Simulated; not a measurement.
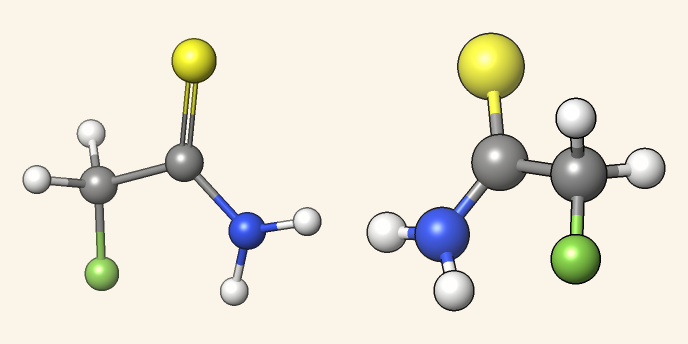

Both panels show the same species. Colours: nitrogen blue, carbon grey, sulfur yellow, fluorine green, hydrogen white.

Computed geometry: PBE-D4/def2-SVP optimisation. No frequency run is at hand to confirm it as a minimum.

Describe the molecule.

Formula C2H4FNS. SMILES: `NC(=S)CF`. It has no ring. Among its groups: C–F bond. This geometry has Cs symmetry. Coordination: 1 N trigonal planar; 1 C trigonal planar; 1 C tetrahedral.

Time and hardware: the calculation behind this (9 atoms in its input) needed 12 s of wall time on 2 threads of Arm Neoverse V1. The host was shared, and the program was a development build.
